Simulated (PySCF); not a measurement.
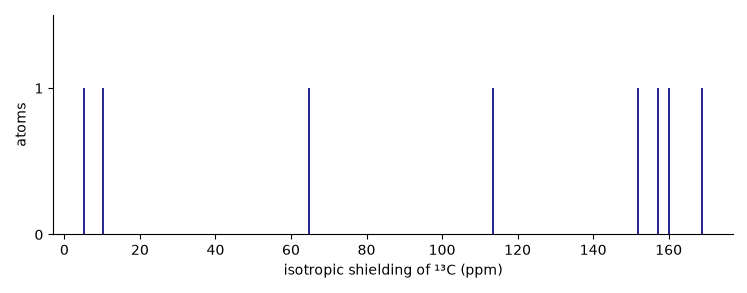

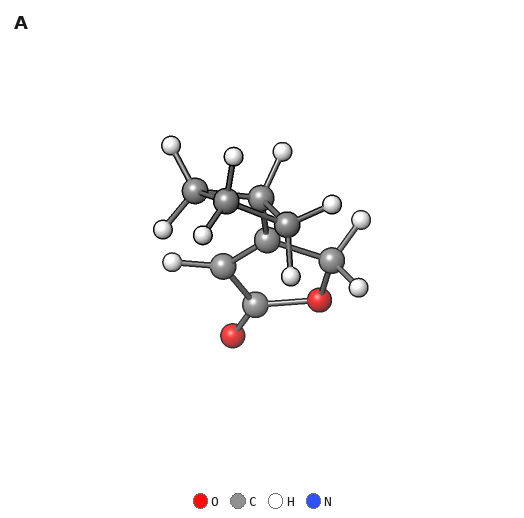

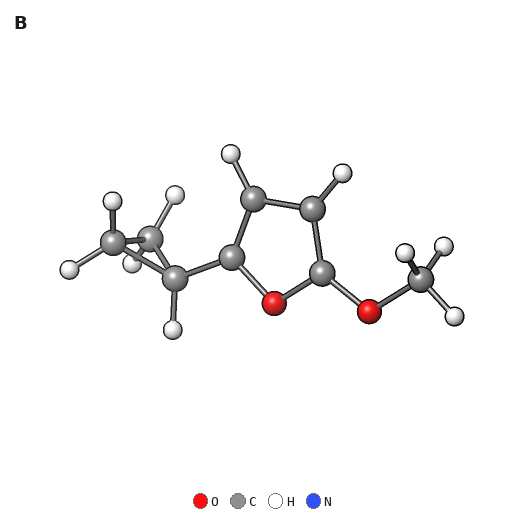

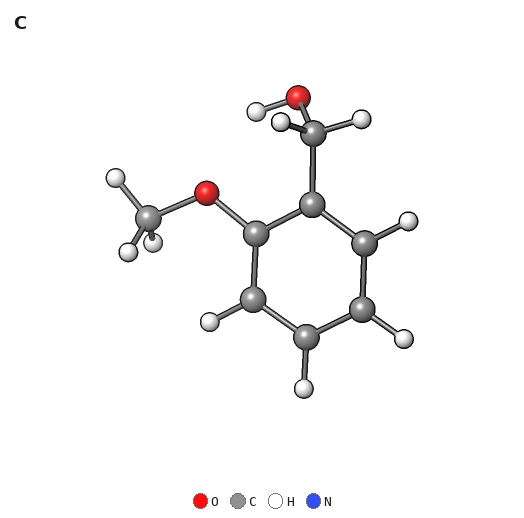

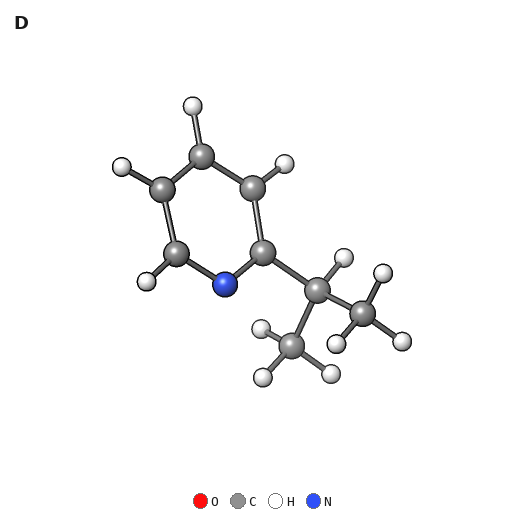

The sticks are computed shieldings of one of the molecules, for one fixed geometry (GFN2-xTB) with near-equal lines merged to their mean. Low shielding means a high chemical shift. Method: GIAO PBE0/pcSseg-1 NMR shielding, non-relativistic, gas phase (PySCF 2.14.0).

Which molecule gives this pattern?

A, `O=C1C=C(C2CCC2)CO1`. Its 8 C atoms give lines at 5.2, 10.3, 64.8, 113.5, 152.0, 157.2, 160.2, 168.8 ppm.

Run times: 4 timed runs behind this (PBE0/pcSseg-1 NMR shielding; inputs of 20 atoms) needed 32 to 55 s of wall time each, on one thread (processor not recorded).
